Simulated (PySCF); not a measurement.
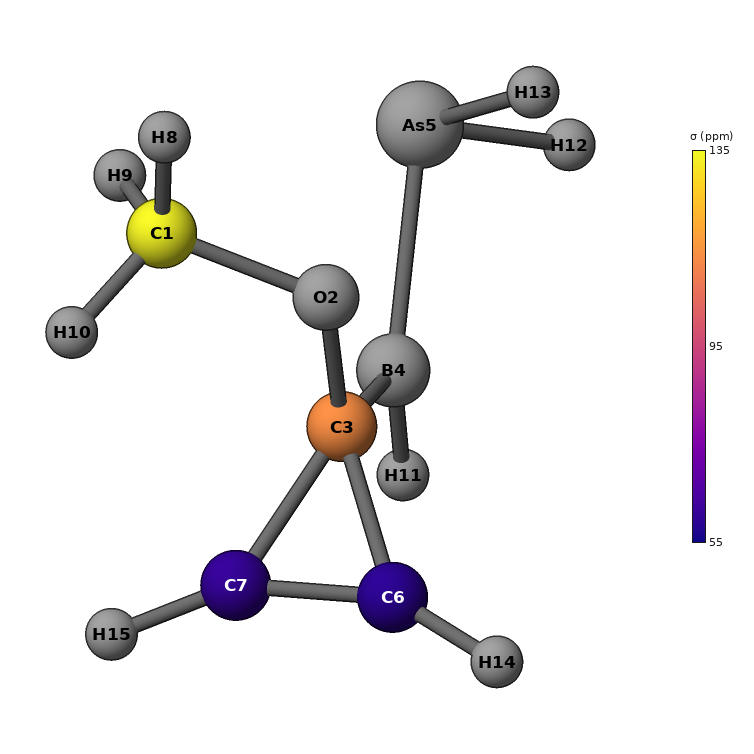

Atoms are coloured by their isotropic NMR shieldings (C only, the others grey). Computed geometry: GFN2-xTB optimisation. No frequency run is at hand to confirm it as a minimum. Properties computed with GIAO PBE0/pcSseg-1 NMR shielding, non-relativistic, gas phase (PySCF 2.14.0).

List the isotropic NMR shieldings of the C atoms.

| atom | σ (ppm) |
| --- | --- |
| C1 | 133.5 |
| C3 | 113.2 |
| C6 | 59.6 |
| C7 | 61.2 |

The geometry is semi-empirical. Around As, B such bond lengths and angles can be off by a tenth of an ångström or more and by several degrees, and values that hang on the shape move with them.

The PBE0/pcSseg-1 NMR shielding run behind this (15 atoms in its input) took 90 s (wall time) on one thread of AMD EPYC, with a peak memory of 0.76 GiB. The host was shared with other jobs, which can slow a run.
